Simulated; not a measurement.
C₃H₅FS: several calculations on one system

## 1. Relaxation

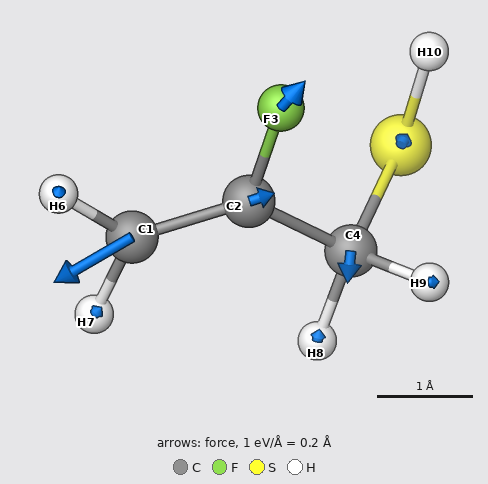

Starting geometry of C$_{3}$H$_{5}$FS with the computed forces as blue arrows. A ball-and-stick model, seen at a tilt.

The run was meant to prepare an end point of a later path (torsion) calculation, from a guessed geometry; whether the relaxed structure still is that end point isn't judged here.

These are results of RKS PBE-D4/def2-SVP, not measurements.

Input
```yaml
crystal:
  periodic: [false, false, false]
  atoms:
    - { symbol: C, position_ang: [-0.4215, 1.0928, 1.1029] }
    - { symbol: C, position_ang: [0.1774, 0.1098, 0.5277] }
    - { symbol: F, position_ang: [1.373, -0.1883, 1.0065] }
    - { symbol: C, position_ang: [-0.2919, -0.7275, -0.5789] }
    - { symbol: S, position_ang: [0.5719, -0.4649, -2.1196] }
    - { symbol: H, position_ang: [-0.0075, 1.7155, 1.8943] }
    - { symbol: H, position_ang: [-1.4305, 1.4421, 0.7647] }
    - { symbol: H, position_ang: [-1.3832, -0.5055, -0.7745] }
    - { symbol: H, position_ang: [-0.2812, -1.7765, -0.2553] }
    - { symbol: H, position_ang: [1.7767, -0.7488, -1.565] }
basis:
  gaussian: { orbitals: def2-SVP }
hamiltonian:
  xc: pbe
  dispersion: d4
relax:
  f_tol: 0.015
  max_steps: 40
output:
  orbitals: {}
```

Run as
```bash
dft run input.yaml --threads 2 --pin off --max-ram 3072MiB --backend cpu --events-out ev --progress --plain --runs-dir out
```

Q: Is this structure relaxed? If not, where do the atoms go?

A: It isn't relaxed: the largest force vector, on C1, is 4.94 eV/Å. The final displacements follow the starting forces only in part (cosine between the two patterns 0.41). Over 5 geometry steps the energy falls by 6.80 kcal/mol. The largest force component goes from 3.4 to 0.015 eV/Å. H10 moves most after the best rigid fit: 0.12 Å. Largest moves by element: H 0.12 Å, F 0.11 Å, C 0.10 Å, S 0.07 Å. Among the contacts that change: C4–S5 1.786 → 1.847 Å, C1–C2 1.287 → 1.341 Å, C2–F3 1.322 → 1.356 Å, C2–C4 1.465 → 1.493 Å. Among the angles between lasting bonds that change: H6–C1–H7 112.6° → 119.2°, C2–C1–H6 125.8° → 120.7°, C1–C2–F3 115.5° → 120.2°. Cost: 12 s on 2 threads of Arm Neoverse V1, with other jobs on the host, peak memory 0.13 GiB.

## 2. Relaxation

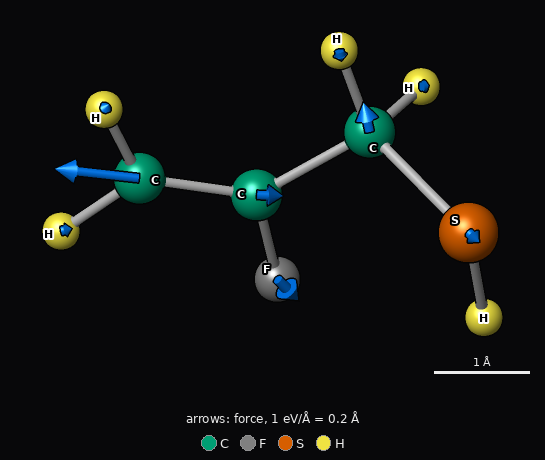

Starting geometry of C3H5FS with the computed forces as blue arrows. A ball-and-stick model, seen from a free direction.

The run was meant to prepare an end point of a later path (torsion) calculation, from a guessed geometry; whether the relaxed structure still is that end point isn't judged here.

These are results of RKS PBE-D4/def2-SVP, not measurements. (no spin polarisation; force threshold 0.015 eV/Å; at most 40 steps)

What follows when this structure is relaxed?

Answer. It isn't relaxed: the largest force vector, on a C atom, is 4.67 eV/Å. The final displacements follow the starting forces only in part (cosine between the two patterns 0.42). The largest move after the best rigid fit is that of the F atom, 0.12 Å. Largest moves by element: F 0.12 Å, H 0.11 Å, C 0.10 Å, S 0.05 Å. Near-neighbour distances that change, for instance: C–S 1.786 → 1.847 Å, C–C 1.287 → 1.341 Å, C–F 1.322 → 1.356 Å, C–C 1.465 → 1.493 Å. Among the angles between lasting bonds that change: H–C–H 112.6° → 119.2°, C–C–H 125.8° → 120.1°, C–C–F 115.6° → 120.2°. The energy falls by 28.2 kJ/mol in 7 geometry steps. Largest force component: 3.6 eV/Å at the start, 0.006 eV/Å at the end.

## 3. Path

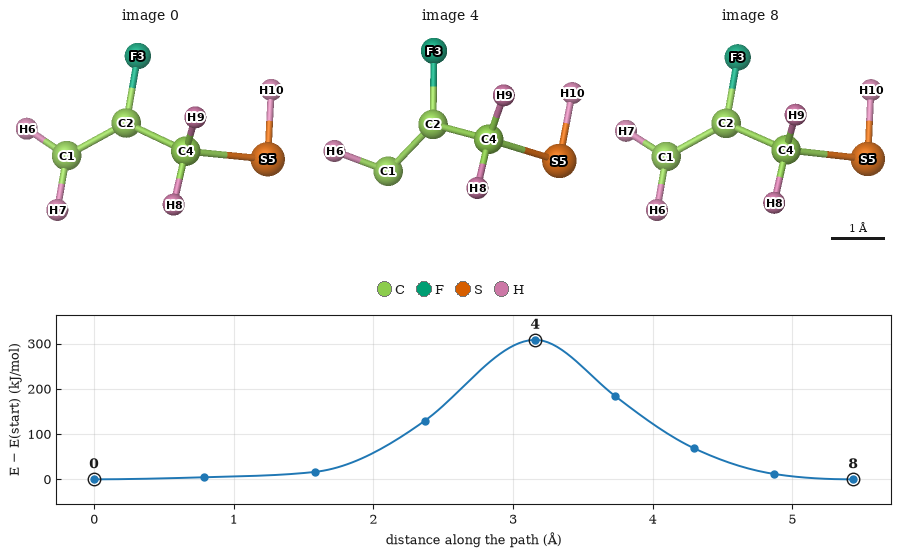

NEB run on C₃H₅FS. Images are numbered from 0 (start) to 8 (end). The picture is a ball-and-stick view, seen from a free direction.

These are results of RKS PBE-D4/def2-SVP, not measurements.

Input file:
```yaml
crystal:
  periodic: [false, false, false]
  atoms:
    - { symbol: C, position_ang: [-0.481839, 1.156912, 1.144857] }
    - { symbol: C, position_ang: [0.166619, 0.152925, 0.536499] }
    - { symbol: F, position_ang: [1.427064, -0.173125, 0.91584] }
    - { symbol: C, position_ang: [-0.323637, -0.721182, -0.569924] }
    - { symbol: S, position_ang: [0.626911, -0.502213, -2.138012] }
    - { symbol: H, position_ang: [-0.001549, 1.726158, 1.952951] }
    - { symbol: H, position_ang: [-1.500907, 1.423003, 0.835369] }
    - { symbol: H, position_ang: [-1.373162, -0.475384, -0.817902] }
    - { symbol: H, position_ang: [-0.281482, -1.787795, -0.265021] }
    - { symbol: H, position_ang: [1.825182, -0.850599, -1.591858] }
basis:
  gaussian: { orbitals: def2-SVP }
hamiltonian:
  xc: pbe
  dispersion: d4
neb:
  order_check: false
  images: 7
  f_tol: 0.05
  max_iterations: 60
  initial_path: idpp
  final_atoms:
    - { symbol: C, position_ang: [-0.48405775, 1.15499697, 1.14810238] }
    - { symbol: C, position_ang: [0.16923424, 0.15843163, 0.5323795] }
    - { symbol: F, position_ang: [1.4351565, -0.15674783, 0.90142572] }
    - { symbol: C, position_ang: [-0.32335595, -0.71858967, -0.57075861] }
    - { symbol: S, position_ang: [0.63055517, -0.51189357, -2.13823642] }
    - { symbol: H, position_ang: [-1.50788603, 1.41136973, 0.84697667] }
    - { symbol: H, position_ang: [-0.00400539, 1.72558339, 1.95511309] }
    - { symbol: H, position_ang: [-1.371369, -0.46850935, -0.82056164] }
    - { symbol: H, position_ang: [-0.28818896, -1.78417796, -0.26151517] }
    - { symbol: H, position_ang: [1.82711717, -0.86176333, -1.59012651] }
```

Run as
```bash
dft run input.yaml --threads 2 --pin off --max-ram 3072MiB --backend cpu --events-out ev --progress --plain --runs-dir out
```

### Describe the mechanism and the energy profile.

The barrier is about 308.4 kJ/mol in both directions, with image 4 at the top; the ends have the same energy. The motion is a rotation about the C1–C2 bond by about 180°. No bond forms or breaks between the ends. Bond angles that change up to the highest image, for instance: C2–C1–H6 120.7° → 104.2°, H6–C1–H7 119.2° → 103.1°. The band converged in 46 iterations. The largest component of the band force went from 1.7 to 0.032 eV/Å. The climbing image converged on the top of the path. Its vibrational analysis gives one imaginary mode (2098i cm⁻¹), as a transition state must have.

The run took 8.7 min on 2 threads of Arm Neoverse V1 (shared host), peak memory 0.19 GiB.
